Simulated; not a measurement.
Run report: GeH$_{2}$, geometry relaxation

System: GeH$_{2}$.
Method: MP2/6-31G*, RHF.

The geometry comes from this level: PBE0-D4/def2-TZVP.

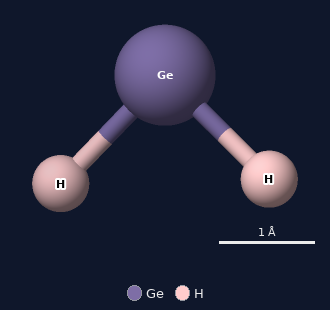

Fig. 1: The structure as given in the input (ball-and-stick view, seen at a tilt). Sticks mark near contacts. Bond lengths as drawn: Ge–H 1.59 Å.

## Input file
```yaml
basis:
  gaussian:
    orbitals: "6-31G*"
crystal:
  periodic: [false, false, false]
  atoms:
    - symbol: Ge
      position_ang: [-0.570100, 0.405100, -0.263700]
    - symbol: H
      position_ang: [0.783000, 0.743600, 0.509000]
    - symbol: H
      position_ang: [-0.212900, -1.148700, -0.245300]
correlation:
  method: mp2
relax:
  f_tol: 0.002
output: {orbitals: {seedname: orbitals}}
```

Run on 1 thread of Intel Xeon (Granite Rapids), 16 GiB of memory available, shared host.

Command:
```bash
dft run molecule.yaml --threads 1 --pin off --max-ram 3480MiB --events-out events.jsonl --progress --plain --runs-dir runs
```

## Output
```
The last accepted step is kept in runs//last_step.txt (removed where the run ends without a failure and the disk answers)
Functional definition: HF
  name "HF"
  exchange = exact_x
  correlation = 0
these checks for a lower state are left out or cut short: cluster_reference
420 factors; integrals over basis functions are off by at most 4.4e-4 eV
mean field evaluation 1: about -56495.6213 eV, gradient 6.5e0 eV
mean field evaluation 2: about -56495.6291 eV, gradient 6.5e0 eV
mean field evaluation 4: about -56495.8757 eV, gradient 1.2e0 eV
mean field evaluation 8: about -56495.8780 eV, gradient 3.7e-4 eV
mean field -56495.87803137 eV, -2076.1852233715 hartree, gradient 9.2e-7 eV, S^2 0.000000; 0 other end points of the search recorded, 0 dependent functions left out; unrestricted orbitals would lower it
9 core orbitals not correlated: weight in the atoms' cores, before any rotation towards them, 1.000 or more for the frozen orbitals, at most 0.000 for the correlated occupied ones
reference -56495.87803137 eV, -2076.1852233715 hartree; 8, 8 occupied and 22, 22 virtual orbitals, 420 factors
second order -6.57934908 eV of doubles, -0.00000000 eV of singles
the calculation of the forces begins
relax step   1: F+E_penalty+E_count = -56502.45738046 eV  Δ(F+E_penalty+E_count) = +0.000e0 eV  max|allowed force component| = 4.740e-2 eV/Å  Δτ_max = 0.0000 Å  (37 SCF iters, accepted)
these checks for a lower state are left out or cut short: starts, cluster_reference, orbital_swaps, neighbouring_geometries, increment
420 factors; integrals over basis functions are off by at most 4.4e-4 eV
mean field evaluation 16: about -56495.8804 eV, gradient 4.4e-4 eV
mean field -56495.88035375 eV, -2076.1853087171 hartree, gradient 7.3e-7 eV, S^2 0.000000; 0 other end points of the search recorded, 0 dependent functions left out; unrestricted orbitals would lower it
9 core orbitals not correlated: weight in the atoms' cores, before any rotation towards them, 1.000 or more for the frozen orbitals, at most 0.000 for the correlated occupied ones
reference -56495.88035375 eV, -2076.1853087171 hartree; 8, 8 occupied and 22, 22 virtual orbitals, 420 factors
second order -6.57649113 eV of doubles, -0.00000000 eV of singles
the calculation of the forces begins
relax step   2: F+E_penalty+E_count = -56502.45684487 eV  Δ(F+E_penalty+E_count) = +5.356e-4 eV  max|allowed force component| = 6.222e-2 eV/Å  Δτ_max = 0.0221 Å  (30 SCF iters, rejected (line search))
these checks for a lower state are left out or cut short: starts, cluster_reference, orbital_swaps, neighbouring_geometries, increment
420 factors; integrals over basis functions are off by at most 4.4e-4 eV
mean field -56495.87987638 eV, -2076.1852911743 hartree, gradient 2.6e-6 eV, S^2 0.000000; 0 other end points of the search recorded, 0 dependent functions left out; unrestricted orbitals would lower it
9 core orbitals not correlated: weight in the atoms' cores, before any rotation towards them, 1.000 or more for the frozen orbitals, at most 0.000 for the correlated occupied ones
reference -56495.87987638 eV, -2076.1852911743 hartree; 8, 8 occupied and 22, 22 virtual orbitals, 420 factors
second order -6.57803294 eV of doubles, -0.00000000 eV of singles
the calculation of the forces begins
relax step   3: F+E_penalty+E_count = -56502.45790932 eV  Δ(F+E_penalty+E_count) = -5.289e-4 eV  max|allowed force component| = 2.972e-3 eV/Å  Δτ_max = 0.0083 Å  (29 SCF iters, accepted)
these checks for a lower state are left out or cut short: starts, cluster_reference, orbital_swaps, neighbouring_geometries, increment
420 factors; integrals over basis functions are off by at most 4.4e-4 eV
mean field evaluation 32: about -56495.8695 eV, gradient 1.9e-1 eV
mean field -56495.87991321 eV, -2076.1852925276 hartree, gradient 6.9e-6 eV, S^2 0.000000; 0 other end points of the search recorded, 0 dependent functions left out; unrestricted orbitals would lower it
9 core orbitals not correlated: weight in the atoms' cores, before any rotation towards them, 1.000 or more for the frozen orbitals, at most 0.000 for the correlated occupied ones
reference -56495.87991321 eV, -2076.1852925276 hartree; 8, 8 occupied and 22, 22 virtual orbitals, 420 factors
second order -6.57799815 eV of doubles, -0.00000000 eV of singles
the calculation of the forces begins
relax step   4: F+E_penalty+E_count = -56502.45791136 eV  Δ(F+E_penalty+E_count) = -2.039e-6 eV  max|allowed force component| = 2.643e-4 eV/Å  Δτ_max = 0.0006 Å  (27 SCF iters, accepted)
```

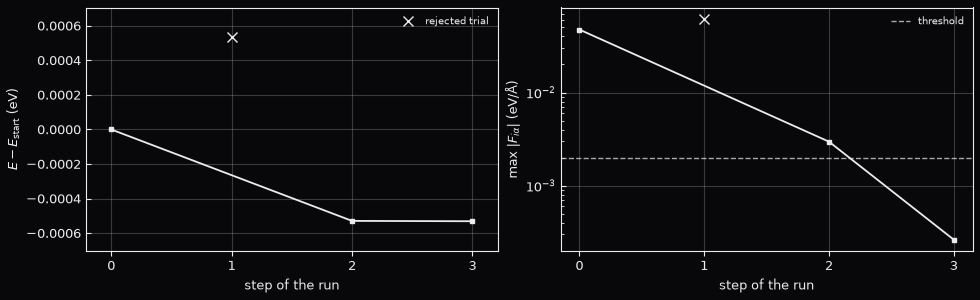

Fig. 2: Progress of the relaxation, step by step (the first geometry is step 0 here and step 1 in the log). After 3 geometry steps the energy has fallen by 0.001 eV. Largest force component: 0.047 eV/Å at the start, 0.00026 eV/Å at the end. The line search rejected the trial step at point 1 (counted from 0) and went back. The largest moves after the best rigid fit, 0.009 Å, are those of H2 and H3. By element the largest moves are H 0.009 Å, Ge 0.006 Å. (Atoms are counted from 1 in the order of the input.)

```
these checks for a lower state are left out or cut short: cluster_reference
420 factors; integrals over basis functions are off by at most 4.4e-4 eV
mean field -56495.87991321 eV, -2076.1852925276 hartree, gradient 6.9e-6 eV, S^2 0.000000; 1 other end points of the search recorded, 0 dependent functions left out; unrestricted orbitals would lower it
9 core orbitals not correlated: weight in the atoms' cores, before any rotation towards them, 1.000 or more for the frozen orbitals, at most 0.000 for the correlated occupied ones
reference -56495.87991321 eV, -2076.1852925276 hartree; 8, 8 occupied and 22, 22 virtual orbitals, 420 factors
second order -6.57799815 eV of doubles, -0.00000000 eV of singles
the calculation of the forces begins
Total energy: -56502.45791136 eV, -2076.4270295010 hartree
Atom 0 at    -0.565458     0.401839    -0.261549 Å, force     0.000264    -0.000184     0.000123 eV/Å
Atom 1 at     0.784344     0.752228     0.510704 Å, force    -0.000212    -0.000056    -0.000121 eV/Å
Atom 2 at    -0.218886    -1.154067    -0.249155 Å, force    -0.000053     0.000239    -0.000002 eV/Å
Dipole moment:     0.053230    -0.037828     0.024621 e Å
Checks for a lower state left out: cluster_reference
```

## Trajectory as extended XYZ (Å, eV, eV/Å), 4 frames, from step=1 to step=4
```
3
Properties=species:S:1:pos:R:3:forces:R:3 step=1 energy=-56502.45738
Ge   -0.5701    0.4051   -0.2637    0.0474  -0.0326   0.0220
H     0.7830    0.7436    0.5090   -0.0109   0.0416  -0.0012
H    -0.2129   -1.1487   -0.2453   -0.0365  -0.0090  -0.0208
3
Properties=species:S:1:pos:R:3:forces:R:3 step=2 energy=-56502.45685 accepted=F
Ge   -0.5593    0.3974   -0.2587   -0.0502   0.0358  -0.0232
H     0.7868    0.7649    0.5134    0.0018  -0.0622  -0.0061
H    -0.2275   -1.1623   -0.2547    0.0485   0.0264   0.0293
3
Properties=species:S:1:pos:R:3:forces:R:3 step=3 energy=-56502.45791
Ge   -0.5656    0.4020   -0.2616   -0.0001   0.0001  -0.0001
H     0.7842    0.7517    0.5105    0.0016   0.0029   0.0012
H    -0.2185   -1.1536   -0.2489   -0.0015  -0.0030  -0.0011
3
Properties=species:S:1:pos:R:3:forces:R:3 step=4 energy=-56502.45791
Ge   -0.5655    0.4018   -0.2615    0.0003  -0.0002   0.0001
H     0.7843    0.7522    0.5107   -0.0002  -0.0001  -0.0001
H    -0.2189   -1.1541   -0.2492   -0.0001   0.0002   0.0000
```

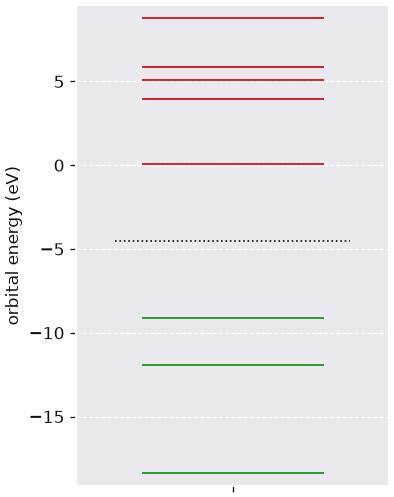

Fig. 3: Orbital energies near the frontier (SCF reference); the dotted line parts filled from empty levels, and levels within 0.02 eV of each other stand side by side. Highest filled −9.14 eV, lowest empty 0.09 eV, 9.23 eV apart.

## Summary

| quantity | value |
| --- | --- |
| outcome | converged |
| total energy | −2076.427030 hartree |
| SCF energy | −2076.185293 hartree |
| MP2 energy | −2076.427030 hartree |
| correlation energy | −0.241737 hartree |
| basis functions | 39 |
| largest force | 0.000 eV/Å |
| SCF solution under orbital rotations | stable within restricted orbitals |
| HOMO of the SCF reference | −9.14 eV |
| LUMO of the SCF reference | 0.09 eV |
| wall time | 1.8 s |
| peak memory | 0.11 GiB |
